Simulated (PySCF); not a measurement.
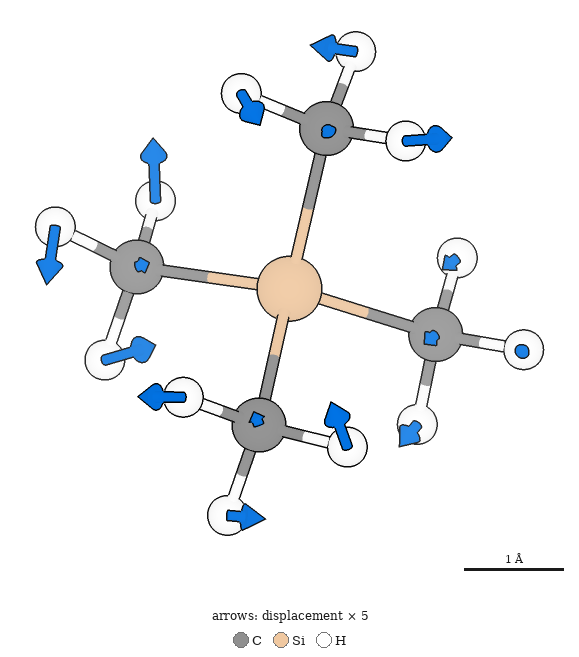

A relaxation of C4H12Si. The starting structure is drawn; blue arrows show the displacements, 5 times their true length. The two geometries are superimposed by the best rigid fit.

Style: ball-and-stick. Shown from a free direction.

The start comes from GFN2-xTB.

Theory: PBE0-D3(BJ)/def2-SVP geometry optimisation, gas phase in PySCF 2.14.0, density-fitted response routines. 

Question: Atoms of which element are displaced furthest, and by how much?

Answer: Hydrogen: up to 0.16 Å, against 0.04 Å for carbon.

Question: What happened in the run?

Answer: The energy falls by 8.20 kJ/mol in 7 geometry steps. Largest force component: 0.83 eV/Å at the start, 0.0038 eV/Å at the end. The forces were under the threshold at step 2 (counted from 0), but the run went on from there. An H atom moves most after the best rigid fit: 0.16 Å. By element the largest moves are H 0.16 Å, C 0.04 Å. Si stays in place. Among the contacts that change: C–Si 1.909 → 1.884 Å, C–H 1.086 → 1.102 Å.

Cost: the PBE0-D3(BJ)/def2-SVP geometry optimisation behind this (17 atoms in its input) took 73 s on one thread (processor not recorded).
